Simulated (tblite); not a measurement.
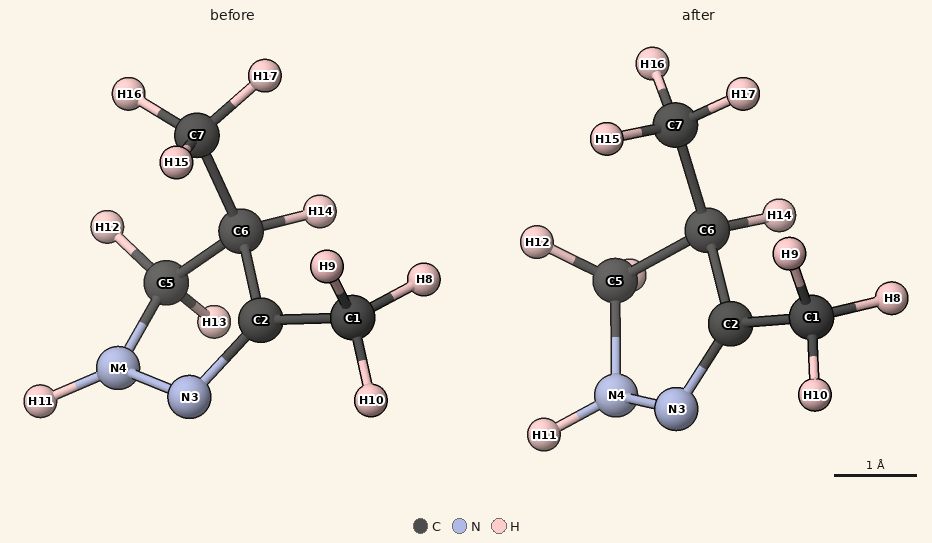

The structure of C5H10N2 before (left) and after (right) a relaxation, at one scale.

The picture is a ball-and-stick view, seen from a free direction.

The calculation used tblite, GFN2-xTB geometry optimisation, gas phase. 

### Describe what moved and what it gained.

Over 65 geometry steps the energy falls by 0.816 eV. The largest move after the best rigid fit is that of H12, 0.94 Å. Largest moves by element: H 0.94 Å, N 0.58 Å, C 0.24 Å. Among the contacts that change: C5–C6 1.482 → 1.540 Å, N4–H11 1.063 → 1.011 Å, N3–N4 1.411 → 1.361 Å, C1–H8 1.128 → 1.090 Å. Among the angles between lasting bonds that change: N3–N4–H11 127.8° → 112.8°, C2–C6–C7 107.8° → 113.5°, C5–N4–H11 123.0° → 117.5°. Among other motions, torsion angles change about C6–C7 by about 40°, C1–C2 by about 20°. The run took 0.27 s on 1 thread of Arm Neoverse V2, on a shared host.
